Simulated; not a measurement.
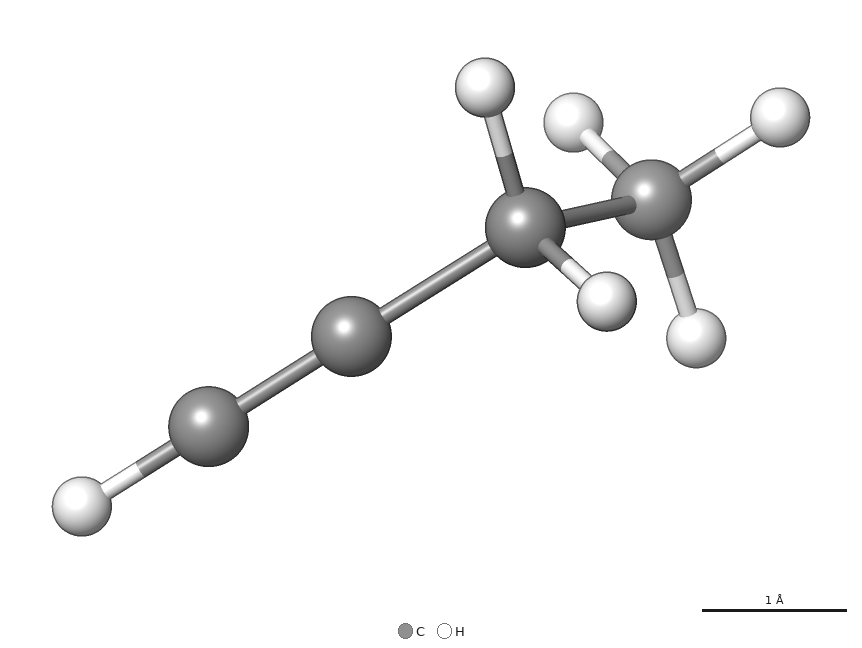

The picture shows the input geometry.

The calculation was set up as follows.

```yaml
crystal:
  periodic: [false, false, false]
  atoms:
    - {symbol: C, position_ang: [-0.705120, 1.672891, -1.383081]}
    - {symbol: C, position_ang: [-0.052710, 0.883968, -0.755842]}
    - {symbol: C, position_ang: [0.713204, -0.081951, 0.013991]}
    - {symbol: C, position_ang: [-0.167039, -0.996434, 0.861650]}
    - {symbol: H, position_ang: [-1.277070, 2.375036, -1.941814]}
    - {symbol: H, position_ang: [1.320419, -0.679944, -0.673641]}
    - {symbol: H, position_ang: [1.418807, 0.456898, 0.655013]}
    - {symbol: H, position_ang: [0.447580, -1.704386, 1.421245]}
    - {symbol: H, position_ang: [-0.757620, -0.416002, 1.572259]}
    - {symbol: H, position_ang: [-0.857451, -1.561176, 0.233119]}
basis:
  gaussian: {orbitals: "6-31G*"}
hamiltonian: {xc: {name: PBE}}
md: {timestep: 1 fs, n_steps: 50, ensemble: nvt_nose_hoover, temperature: 1000, initial_velocities: maxwell_boltzmann, seed: 647}
```

Command:

```sh
dft run in.yaml --threads 2 --pin off --events-out ev --progress --plain --max-ram 4352MiB
```

Result (its end):

```
mean field -4237.45734396 eV, -155.7236851388 hartree, gradient 2.6e-5 eV, S^2 0.000000; 1 other end points of the search recorded, 0 dependent functions left out
the calculation of the forces begins
reference -4237.45736578 eV, -155.7236859406 hartree; 15, 15 occupied and 57, 57 virtual orbitals, 924 factors
md step    50: t =    50.00 fs  T =   657.5 K  F+E_penalty+E_count = -4237.45734396 eV  E_kin = 0.679948 eV  conserved = -4236.84363279 eV  (28 SCF iters)
Total energy: -4237.45736578 eV, -155.7236859406 hartree
Atom 0 at    -0.713181     1.680594    -1.370479 Å, force     0.768794    -1.147544     0.696655 eV/Å
Atom 1 at    -0.011097     0.890847    -0.746073 Å, force    -0.708446     1.120978    -0.408140 eV/Å
Atom 2 at     0.730426    -0.067182     0.021175 Å, force     0.524248    -0.965799    -0.369724 eV/Å
Atom 3 at    -0.195534    -0.991062     0.820866 Å, force     1.024633    -0.352973     2.415069 eV/Å
Atom 4 at    -1.493532     1.927624    -2.028213 Å, force    -0.672609     0.802674    -0.664056 eV/Å
Atom 5 at     1.284069    -0.696274    -0.727402 Å, force     0.050927     0.220603     0.434674 eV/Å
Atom 6 at     1.488399     0.378978     0.701109 Å, force    -0.140178     0.013174    -0.200721 eV/Å
Atom 7 at     0.461454    -1.712967     1.446382 Å, force    -0.982758     0.059468    -1.538192 eV/Å
Atom 8 at    -0.616282    -0.472170     1.686888 Å, force    -0.313453     0.865679     0.089658 eV/Å
Atom 9 at    -1.094911    -1.368507     0.321214 Å, force     0.448843    -0.616261    -0.455224 eV/Å
Dipole moment:     0.028342    -0.206172     0.103947 e Å
```

The calculation finished and met its thresholds.
